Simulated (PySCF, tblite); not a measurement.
# C2H4CaO4, a cluster of ions: infrared bands, interaction energy, NMR shifts and electronic excitations

What infrared bands, interaction energy, NMR shifts and electronic excitations should one expect for `[OH][Ca+]` with `COC(=O)[O-]`?

Programs: tblite 0.8.0 and PySCF 2.14.0. All values are calculated, for the isolated system unless a continuum is named. Atoms count from 0, parts from 1.

## Step 1: The system as given

11 atoms, charge 0, multiplicity 1; geometry: rigid parts in contact. Parts: 1 = atoms 0–2, `[OH][Ca+]`, charge 1; 2 = atoms 3–10, `COC(=O)[O-]`, charge -1.

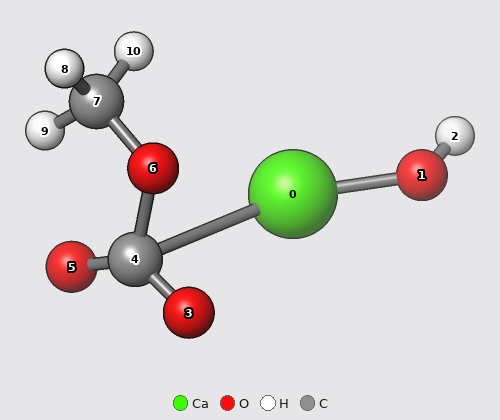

The starting geometry (calcium green, oxygen red, hydrogen white, carbon grey), atoms numbered.

## Step 2: Bringing the parts together with GFN2-xTB

The job: settings as JSON, then the geometry in Å.

```
{"job": {"kind": "dock", "xc": "GFN2-xTB", "basis": "xTB"}, "charge": 0, "multiplicity": 1, "parts": [{"atoms": "0-2", "charge": 1, "multiplicity": 1}, {"atoms": "3-10", "charge": -1, "multiplicity": 1}]}
Ca    -0.961103    -1.003430     0.621719
O      0.284274     0.072402    -0.439139
H      0.676829     0.931028    -0.182580
O     -2.191477    -3.612702    -0.105769
C     -2.286197    -3.540232     1.105180
O     -3.242317    -3.429441     1.857650
O     -0.954116    -3.603149     1.755100
C     -0.934587    -3.519909     3.140568
H     -0.449014    -4.408880     3.568588
H     -1.964676    -3.455612     3.515375
H     -0.379360    -2.626772     3.463415
```

Method: GFN2-xTB search for minima from random contacts, gas phase.

Command:

```sh
$ OMP_NUM_THREADS=1 python cluster_run.py task.json out
```

One launch serves the whole session: the jobs run in the order shown.

Output:

```text
step      E/eV     max force
  0    -627.73849    1.850
  1    -627.80938    2.383
  2    -627.90457    1.389
  3    -628.12404    1.533
  4    -628.34574    2.310
  5    -628.52143    2.455
  6    -628.64145    1.830
  7    -628.73850    0.881
  8    -628.81986    0.890
  9    -628.90363    1.340
 10    -628.98389    1.481
 11    -629.03815    1.140
 12    -629.07593    0.522
 13    -629.08606    0.305
 14    -629.09129    0.362
 15    -629.09993    0.425
 16    -629.11528    0.368
 17    -629.12347    0.310
 18    -629.13076    0.209
 19    -629.13592    0.210
 20    -629.14085    0.215
 21    -629.14523    0.215
 22    -629.14867    0.146
 23    -629.15127    0.180
 24    -629.15422    0.191
 25    -629.15898    0.259
 26    -629.16671    0.382
 27    -629.17696    0.422
 28    -629.18826    0.327
 29    -629.19998    0.358
 30    -629.20740    0.263
 31    -629.19068    1.383
 32    -629.21571    0.194
 33    -629.21830    0.141
 34    -629.22442    0.376
 35    -629.22717    0.181
 36    -629.23571    0.266
 37    -629.24292    0.389
 38    -629.25177    0.378
 39    -629.26135    0.329
 40    -629.27391    0.576
 41    -629.19939    2.232
 42    -629.27988    0.159
 43    -629.28145    0.164
 44    -629.28477    0.194
 45    -629.28761    0.281
 46    -629.29008    0.207
 47    -629.29630    0.195
 48    -629.30057    0.212
 49    -629.30595    0.371
 50    -629.29351    1.110
 51    -629.31252    0.190
 52    -629.31626    0.233
 53    -629.33131    0.411
 54    -629.34080    0.624
 55    -629.35963    0.726
 56    -629.36130    1.135
 57    -629.37695    0.493
 58    -629.38433    0.300
 59    -629.39480    0.449
 60    -629.40401    0.366
 61    -629.41049    0.346
 62    -629.41439    0.267
 63    -629.41576    0.171
 64    -629.41724    0.116
 65    -629.42021    0.182
 66    -629.42200    0.165
 67    -629.42587    0.242
 68    -629.42959    0.292
 69    -629.43399    0.368
 70    -629.44029    0.353
 71    -629.44423    0.313
 72    -629.44588    0.106
 73    -629.44692    0.085
 74    -629.44756    0.111
 75    -629.44825    0.091
 76    -629.44919    0.097
 77    -629.45057    0.102
 78    -629.45244    0.113
 79    -629.45450    0.134
 80    -629.45638    0.153
 81    -629.45791    0.152
 82    -629.45900    0.111
 83    -629.45962    0.048
 84    -629.45992    0.215
 85    -629.46031    0.080
 86    -629.46052    0.031
 87    -629.46068    0.028
 88    -629.46079    0.024
 89    -629.46088    0.024
 90    -629.46099    0.028
 91    -629.46113    0.044
 92    -629.46132    0.056
 93    -629.46157    0.053
 94    -629.46184    0.039
 95    -629.46210    0.037
 96    -629.46227    0.033
 97    -629.46241    0.028
 98    -629.46253    0.042
 99    -629.46265    0.034
100    -629.46282    0.052
101    -629.46309    0.075
102    -629.46355    0.108
103    -629.46423    0.120
104    -629.46504    0.110
105    -629.46570    0.077
106    -629.46609    0.083
107    -629.46640    0.060
108    -629.46662    0.046
109    -629.46678    0.035
110    -629.46687    0.034
111    -629.46695    0.031
112    -629.46702    0.030
113    -629.46713    0.035
114    -629.46733    0.041
115    -629.46767    0.060
116    -629.46818    0.087
117    -629.46893    0.127
118    -629.46996    0.069
119    -629.47038    0.111
120    -629.47078    0.060
121    -629.47101    0.060
122    -629.47125    0.056
123    -629.47156    0.060
124    -629.47171    0.036
125    -629.47187    0.034
126    -629.47205    0.030
127    -629.47223    0.033
128    -629.47245    0.030
129    -629.47253    0.056
130    -629.47274    0.031
131    -629.47286    0.037
132    -629.47307    0.030
133    -629.47323    0.052
134    -629.47350    0.057
135    -629.47363    0.074
136    -629.47430    0.157
137    -629.47493    0.108
138    -629.47448    0.218
139    -629.47677    0.128
140    -629.47801    0.097
141    -629.47430    0.392
142    -629.48027    0.117
143    -629.48179    0.123
144    -629.48252    0.353
145    -629.48592    0.050
146    -629.48750    0.076
147    -629.48757    0.390
148    -629.48970    0.088
149    -629.49057    0.101
150    -629.49287    0.232
151    -629.49395    0.052
152    -629.49428    0.052
153    -629.49449    0.085
154    -629.49463    0.056
155    -629.49492    0.031
156    -629.49521    0.049
157    -629.49539    0.043
158    -629.49555    0.038
159    -629.49569    0.044
160    -629.49583    0.032
161    -629.49594    0.029
162    -629.49604    0.029
163    -629.49608    0.034
164    -629.49612    0.034
165    -629.49616    0.034
166    -629.49621    0.028
167    -629.49627    0.023
168    -629.49632    0.016
169    -629.49636    0.016
170    -629.49640    0.014

distinct minima (kcal/mol above the lowest): 0.00
binding energy -201.581 kcal/mol
```

Relaxation path:

| step | energy from step 0 (eV) | largest force (eV/Å) |
| --- | --- | --- |
| 0 | 0.0000 | 1.8498 |
| 7 | -1.0000 | 0.8800 |
| 14 | -1.3528 | 0.3613 |
| 21 | -1.4067 | 0.2151 |
| 28 | -1.4498 | 0.3276 |
| 35 | -1.4887 | 0.1814 |
| 42 | -1.5414 | 0.1589 |
| 49 | -1.5675 | 0.3710 |
| 56 | -1.6228 | 1.1353 |
| 63 | -1.6773 | 0.1713 |
| 70 | -1.7018 | 0.3531 |
| 77 | -1.7121 | 0.1020 |
| 84 | -1.7214 | 0.2148 |
| 91 | -1.7226 | 0.0442 |
| 98 | -1.7240 | 0.0415 |
| 105 | -1.7272 | 0.0771 |
| 112 | -1.7285 | 0.0297 |
| 119 | -1.7319 | 0.1110 |
| 126 | -1.7336 | 0.0298 |
| 133 | -1.7347 | 0.0520 |
| 140 | -1.7395 | 0.0967 |
| 147 | -1.7491 | 0.3891 |
| 154 | -1.7561 | 0.0567 |
| 161 | -1.7575 | 0.0298 |
| 168 | -1.7578 | 0.0163 |
| 170 | -1.7579 | 0.0141 |

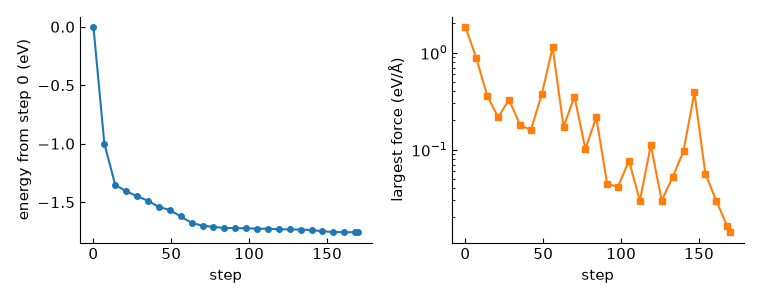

Energy and largest force along the relaxation.

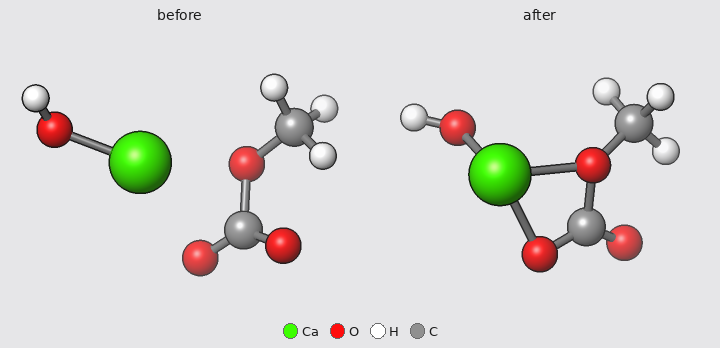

Before and after, at one scale.

Close pairs (by a distance rule), those that changed most:

| bond | before (Å) | after (Å) | change (Å) |
| --- | --- | --- | --- |
| Ca0–O3 | 2.975 | 2.015 | -0.960 |
| Ca0–O6 | 2.836 | 2.064 | -0.772 |
| Ca0–C4 | 2.903 | 2.440 | -0.463 |
| O6–C7 | 1.388 | 1.419 | +0.030 |
| C4–O6 | 1.484 | 1.454 | -0.030 |
| Ca0–O1 | 1.958 | 1.929 | -0.029 |
| O3–C4 | 1.217 | 1.245 | +0.028 |
| C4–O5 | 1.222 | 1.194 | -0.027 |

Bonds that formed: Ca0–O3, Ca0–O6.

Contacts between the parts in the structure taken on (a selection, picked against the atoms' radii; other short pairs can be missing):

| atoms | distance (Å) | kind (by distance and angle) | angle (°) |
| --- | --- | --- | --- |
| Ca0···O3 | 2.02 | bonding distance | – |
| Ca0···O6 | 2.06 | bonding distance | – |
| Ca0···C7 | 3.29 | inside the van der Waals sum | – |

## Step 3: Harmonic vibrations: GFN2-xTB

The job: settings as JSON, then the geometry in Å.

```
{"job": {"kind": "ir", "xc": "GFN2-xTB", "basis": "xTB"}, "charge": 0, "multiplicity": 1, "parts": [{"atoms": "0-2", "charge": 1, "multiplicity": 1}, {"atoms": "3-10", "charge": -1, "multiplicity": 1}]}
Ca    -1.386127    -0.900952     0.741100
O      0.397938    -1.271256     0.109131
H      0.936246    -0.783986    -0.514262
O     -2.716452    -2.329228     0.240493
C     -2.361570    -3.099011     1.151752
O     -2.524460    -4.271497     1.311406
O     -1.648537    -2.357763     2.178913
C     -0.909802    -3.144301     3.099680
H      0.145648    -3.166565     2.798161
H     -1.319950    -4.160262     3.085492
H     -1.014678    -2.711876     4.098241
```

Level: GFN2-xTB harmonic vibrations, gas phase.

Output:

```text
mode    cm-1     km/mol
  1      53.9      3.97
  2      66.8      6.91
  3     118.7      3.82
  4     123.8      4.08
  5     147.8     15.03
  6     178.1    143.21
  7     216.8      9.34
  8     278.2     27.07
  9     336.6      7.16
 10     410.1     44.80
 11     541.4    115.03
 12     559.8     21.09
 13     632.2      6.11
 14     705.9    370.48
 15     725.9     98.02
 16    1060.1     75.17
 17    1127.0      2.48
 18    1128.3      2.16
 19    1268.4    247.96
 20    1378.6     21.54
 21    1438.9     11.74
 22    1447.7     12.22
 23    1867.9    610.60
 24    2904.3     15.16
 25    2943.9     10.52
 26    2957.9     12.78
 27    3655.6      6.12
```

The strongest bands and the atoms that carry them:

| cm⁻¹ | km/mol | atoms |
| --- | --- | --- |
| 178 | 143.2 | H2 63 %, O1 21 % |
| 541 | 115.0 | H2 84 % |
| 706 | 370.5 | C4 49 %, O3 20 %, O5 17 %, O6 11 % |
| 726 | 98.0 | C4 78 % |
| 1268 | 248.0 | O3 46 %, O5 26 %, C4 25 % |
| 1868 | 610.6 | C4 69 %, O5 25 % |

Strongest bands of the parts alone (cm⁻¹, km/mol): part 1: 417 (12), 670 (277), 3319 (173); part 2: 739 (515), 1306 (290), 1905 (788).

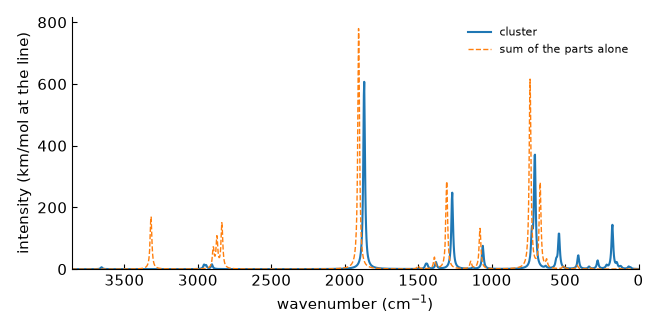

Infrared spectrum, unscaled, lines 14 cm⁻¹ wide, with the parts alone dashed.

On forming the cluster at 298.15 K and 1 atm (harmonic, kcal/mol): zero-point energy +1.61, all enthalpy terms beyond the electronic energy +1.71, −TΔS +10.78.

## Step 4: Geometry optimisation at PBE0-D3(BJ)/def2-SVP

The job, as its differences from that of step 3:

```diff
@@ -1,2 +1,2 @@
-{"job": {"kind": "ir", "xc": "GFN2-xTB", "basis": "xTB"}, "charge": 0, "multiplicity": 1, "parts": [{"atoms": "0-2", "charge": 1, "multiplicity": 1}, {"atoms": "3-10", "charge": -1, "multiplicity": 1}]}
+{"job": {"xc": "PBE0", "basis": "def2-SVP", "d3": "d3bj", "grid": 2, "kind": "geom"}, "charge": 0, "multiplicity": 1, "parts": [{"atoms": "0-2", "charge": 1, "multiplicity": 1}, {"atoms": "3-10", "charge": -1, "multiplicity": 1}]}
 Ca    -1.386127    -0.900952     0.741100
```

Output:

```text
step   0  E = -1056.26886132  max force = 0.079620
step   1  E = -1056.29216134  max force = 0.021519
step   2  E = -1056.29636598  max force = 0.012845
step   3  E = -1056.30095547  max force = 0.011005
step   4  E = -1056.30347573  max force = 0.015336
step   5  E = -1056.30557471  max force = 0.025195
step   6  E = -1056.30732180  max force = 0.014158
step   7  E = -1056.30877157  max force = 0.010712
step   8  E = -1056.30940984  max force = 0.006587
step   9  E = -1056.31002981  max force = 0.004673
step  10  E = -1056.31080301  max force = 0.006580
step  11  E = -1056.31158979  max force = 0.007279
step  12  E = -1056.31204775  max force = 0.003122
step  13  E = -1056.31216639  max force = 0.002095
step  14  E = -1056.31222314  max force = 0.001774
step  15  E = -1056.31229929  max force = 0.002292
step  16  E = -1056.31232217  max force = 0.001392
step  17  E = -1056.31233779  max force = 0.000749
step  18  E = -1056.31234662  max force = 0.000606
step  19  E = -1056.31235538  max force = 0.000836
step  20  E = -1056.31236744  max force = 0.000965
step  21  E = -1056.31237927  max force = 0.000737
step  22  E = -1056.31239118  max force = 0.000631
step  23  E = -1056.31240083  max force = 0.000400
optimisation converged
```

Wall time 2.4 min (1 thread of AMD EPYC 9R45, shared host); peak memory 0.63 GiB.

The steps of the relaxation:

| step | energy from step 0 (eV) | largest force component (eV/Å) |
| --- | --- | --- |
| 0 | 0.0000 | 4.0942 |
| 1 | -0.6340 | 1.1066 |
| 2 | -0.7484 | 0.6605 |
| 3 | -0.8733 | 0.5659 |
| 4 | -0.9419 | 0.7886 |
| 5 | -0.9990 | 1.2956 |
| 6 | -1.0466 | 0.7280 |
| 7 | -1.0860 | 0.5508 |
| 8 | -1.1034 | 0.3387 |
| 9 | -1.1203 | 0.2403 |
| 10 | -1.1413 | 0.3384 |
| 11 | -1.1627 | 0.3743 |
| 12 | -1.1752 | 0.1605 |
| 13 | -1.1784 | 0.1077 |
| 14 | -1.1799 | 0.0912 |
| 15 | -1.1820 | 0.1179 |
| 16 | -1.1826 | 0.0716 |
| 17 | -1.1831 | 0.0385 |
| 18 | -1.1833 | 0.0312 |
| 19 | -1.1835 | 0.0430 |
| 20 | -1.1839 | 0.0496 |
| 21 | -1.1842 | 0.0379 |
| 22 | -1.1845 | 0.0324 |
| 23 | -1.1848 | 0.0206 |

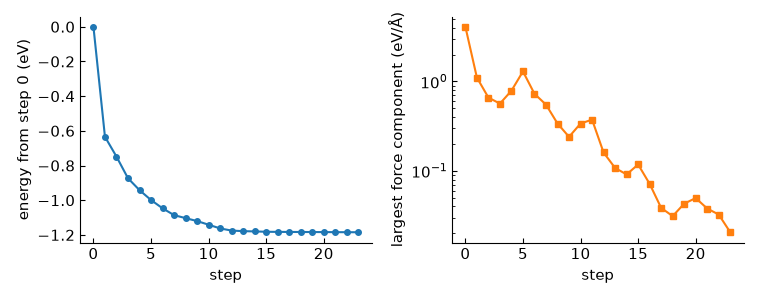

Energy and largest force along the relaxation.

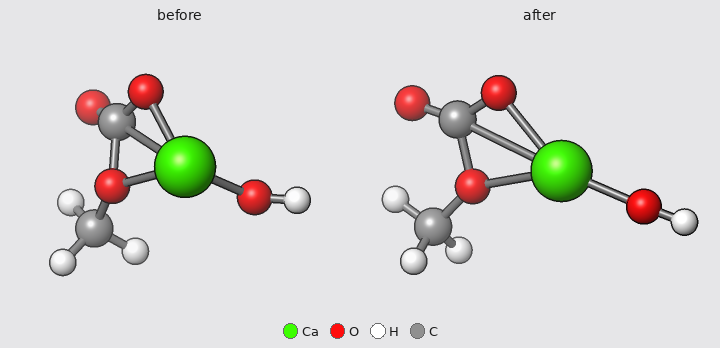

The geometry before (left) and after (right).

Close pairs (by a distance rule), those that changed most:

| bond | before (Å) | after (Å) | change (Å) |
| --- | --- | --- | --- |
| Ca0–C4 | 2.440 | 2.799 | +0.360 |
| Ca0–H2 | 2.643 | 2.944 | +0.302 |
| Ca0–O6 | 2.064 | 2.316 | +0.252 |
| Ca0–O3 | 2.015 | 2.241 | +0.226 |
| Ca0–O1 | 1.929 | 1.989 | +0.060 |
| C4–O6 | 1.454 | 1.487 | +0.033 |
| O3–C4 | 1.245 | 1.258 | +0.013 |
| C7–H10 | 1.093 | 1.101 | +0.008 |

The final coordinates are the input of the step that follows.

| at the end point | value |
| --- | --- |
| point group (found at 0.08 Å tolerance) | C1 |
| rotational constants (GHz, main isotopes) | 4.345, 1.116, 0.900 |
| dipole moment (D) | 4.41 |

Contacts at the end point (a selection, picked against the atoms' radii; other short pairs can be missing):

| atoms | distance (Å) | kind (by distance and angle) | angle (°) |
| --- | --- | --- | --- |
| Ca0···O3 | 2.24 | bonding distance | – |
| Ca0···O6 | 2.32 | bonding distance | – |

Against the parts relaxed at this level the binding energy is -175.8 kcal/mol, without counterpoise.

(Continued in part 2 of 3.)
